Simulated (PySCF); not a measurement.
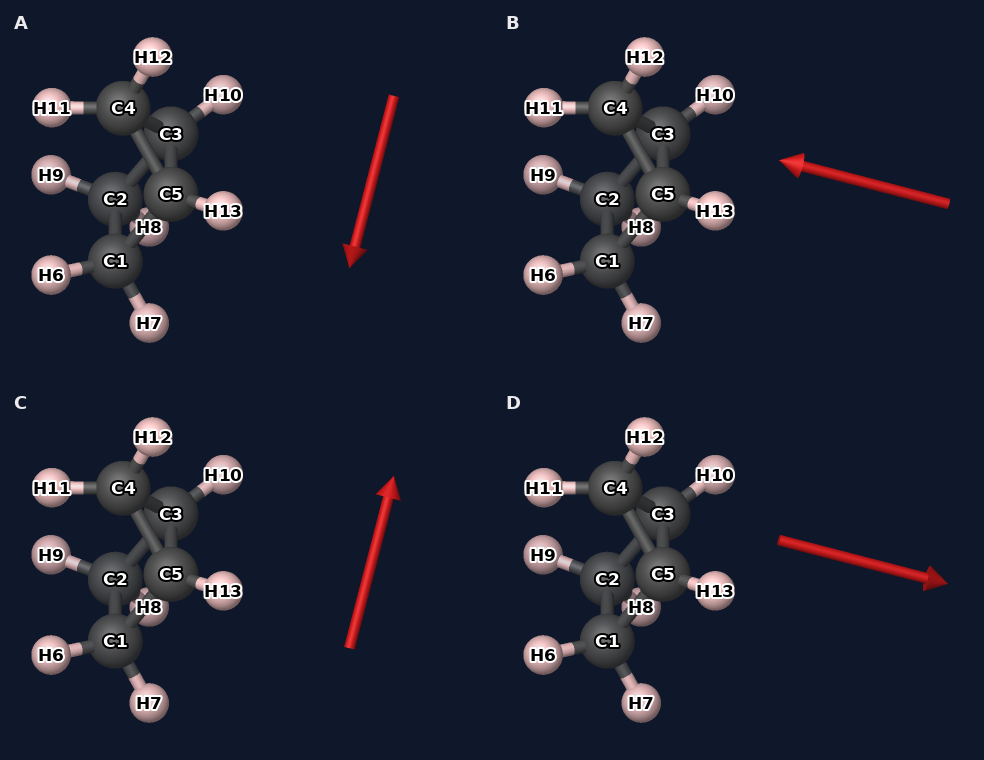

The same molecule four times, each with an arrow. The geometry was computed by an optimisation with GFN2-xTB. No frequency run is at hand to confirm it as a minimum. Level of theory: B3LYP/pcJ-1, gas phase (PySCF 2.14.0).

> Which arrow points along the dipole moment, from the negative to the positive end?

D. The dipole moment is 0.29 D; it points from the side of H11 to the side of H10, H13 (the outermost atoms at the two ends).

Run time: the B3LYP/pcJ-1 indirect spin-spin coupling run behind this (13 atoms in its input) took 20 s of wall time on one thread (processor not recorded).
